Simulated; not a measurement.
# BeSe: crystal structure

BeSe (space group P4/nmm, No. 129), with a = 3.602 Å and c = 5.909 Å. This is the relaxed structure, by PBEsol.

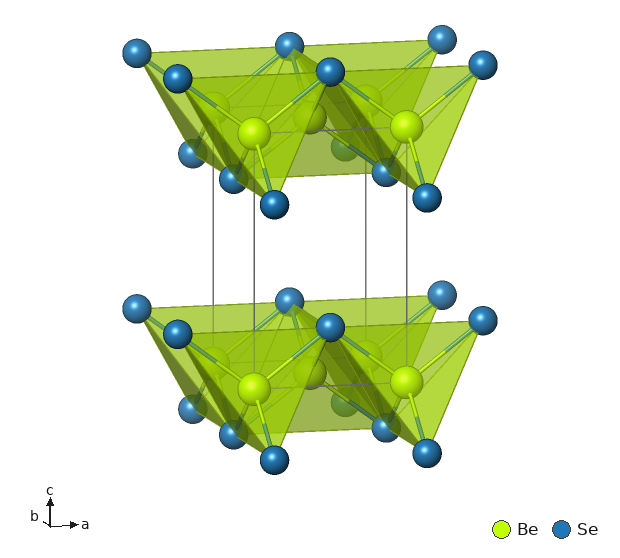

The Be atoms sit inside the shaded polyhedra. Thin lines mark the conventional cell. Atoms beyond the cell are drawn where they complete the neighbours of those inside.

Around each Be lie four Se, at the corners of a tetrahedron, 2.25 Å away. The BeSe₄ tetrahedra share edges and corners with one another. Each Se is bound to four Be. The bonds drawn link the atoms into layers; none run from one layer to the next.

The conventional cell holds 2 formula units in 76.7 Å³, which makes a density of 3.81 g/cm³. This arrangement was built for the calculation; it isn't taken from a measured crystal.

Measured cost: 3.5 s on 4 threads of Intel Xeon Platinum 8488C (Sapphire Rapids), shared host (cell relaxation, PBEsol, BeSe, 4 atoms, k-mesh 6×6×4, cutoff 420 eV).
